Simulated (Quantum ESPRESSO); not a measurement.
# Bands of 1T-PbI₂, 1 layer along high-symmetry lines

1T-PbI₂, 1 layer; a = 4.665 Å in the plane. These bands were calculated in Quantum ESPRESSO with the PBE functional. Dots are the computed points. Zero is the top of the valence band.

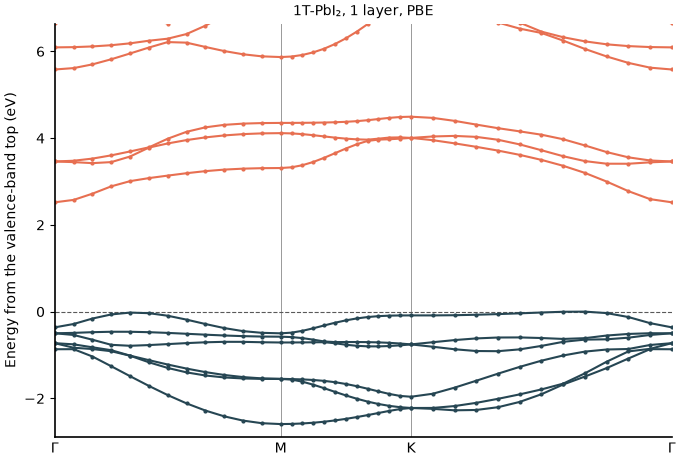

Along this path the valence-band top lies between Γ and K (about 33 % of the way from Γ) and the conduction-band bottom at Γ. The gap between them is 2.52 eV and indirect; the smallest vertical gap is 2.86 eV, between Γ and K (about 8 % of the way from Γ). The top valence bands (6 of them) reach down to −2.6 eV. Gaps from PBE tend to fall short of measured ones, often by a third or more. Spin–orbit coupling is left out.

Wall times in the study that this comes from, which may hold more runs than are used here (Quantum ESPRESSO's pw.x, PBE, PbI2, 3 atoms, cutoff 40 Ry), all on 4 MPI ranks of AMD EPYC 7R13 (Zen 3), shared host:

| run | k-mesh | wall time |
| --- | --- | --- |
| SCF | 6×6×1 | 14 s |
| bands at fixed density | – | 22 s |

Each time is that of one step. Some steps read the files of earlier runs, which need not all be listed here.

[This study's Quantum ESPRESSO runs used version 7.5.]
